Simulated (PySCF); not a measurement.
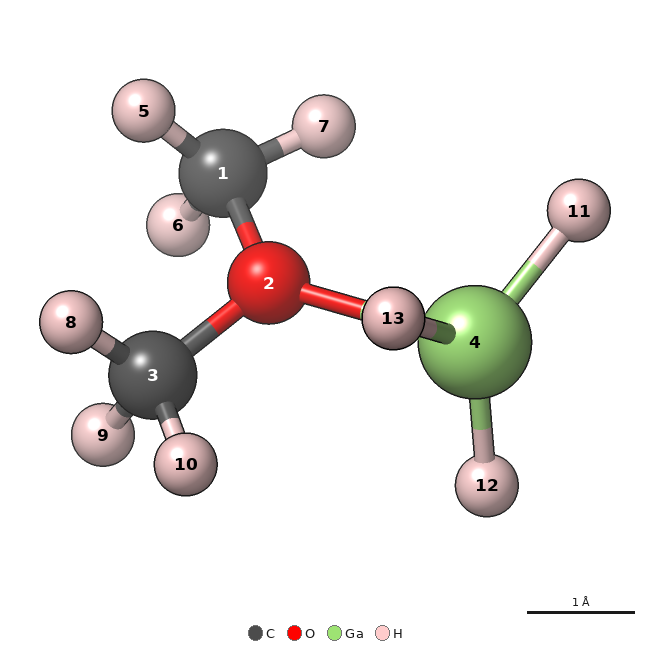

Orthographic view. Atoms fade into the background with distance from the viewer. Geometry: a frame of a GFN2-xTB molecular-dynamics simulation, not a minimum.

Give the geometry as a Z-matrix, atoms in numerical order, with these reference atoms: 2 to 1; 3 to 2, 1; 4 to 2, 3, 1; 5 to 1, 2, 3; 6 to 1, 5, 2; 7 to 1, 5, 6; 8 to 3, 2, 1; 9 to 3, 8, 2; 10 to 3, 8, 9; 11 to 4, 2, 3; 12 to 4, 11, 2; 13 to 4, 12, 11.

```
C  
O    1   1.414
C    2   1.408   1   108.8
Ga   2   2.186   3   116.9   1  -175.8
H    1   1.071   2   108.5   3    64.7
H    1   1.109   5   110.9   2   118.0
H    1   1.067   5   119.5   6   128.6
H    3   1.090   2   111.0   1   -69.0
H    3   1.141   8   111.1   2  -134.1
H    3   1.089   8   103.4   9  -107.1
H    4   1.592   2   106.0   3  -172.5
H    4   1.505  11   124.5   2   109.8
H    4   1.520  12   123.5  11  -161.1
```

The PBE0/pcSseg-1 NMR shielding run behind this (13 atoms in its input) needed 35 s of wall time on one thread (processor not recorded).
